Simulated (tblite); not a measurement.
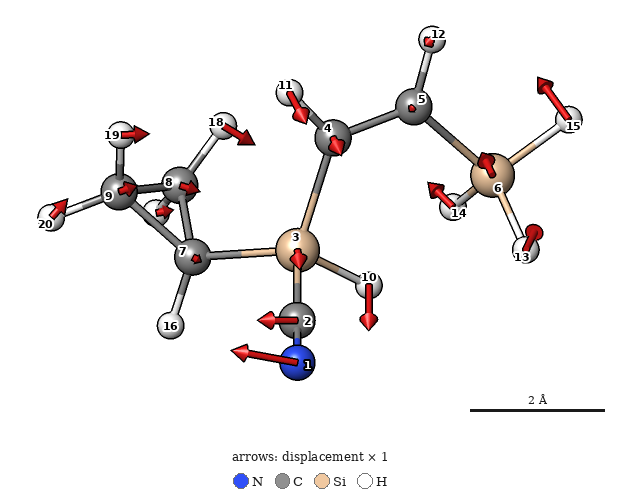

A relaxation of C$_{6}$H$_{11}$NSi$_{2}$. The starting structure is drawn; red arrows show the displacements, at their true length. The two geometries are superimposed by the best rigid fit.

The picture is a ball-and-stick view, seen from a free direction.

Theory: GFN2-xTB geometry optimisation, gas phase (tblite). 

Question: What happened in the run?

Answer: Over 168 geometry steps the energy falls by 15.0 kcal/mol. The atom that moves furthest after the best rigid fit is the N atom (1.08 Å). By element the largest moves are N 1.08 Å, H 0.93 Å, C 0.68 Å, Si 0.58 Å. Among the contacts that change: Si–Si 3.251 → 3.591 Å, C–Si 1.825 → 1.883 Å, C–H 1.123 → 1.080 Å, C–C 1.521 → 1.491 Å. Bond angles that change, for instance: C–Si–H 105.5° → 114.7°, H–C–H 120.3° → 113.6°, C–C–H 112.1° → 118.7°. Among other motions, torsion angles change about C–Si by about 35°.
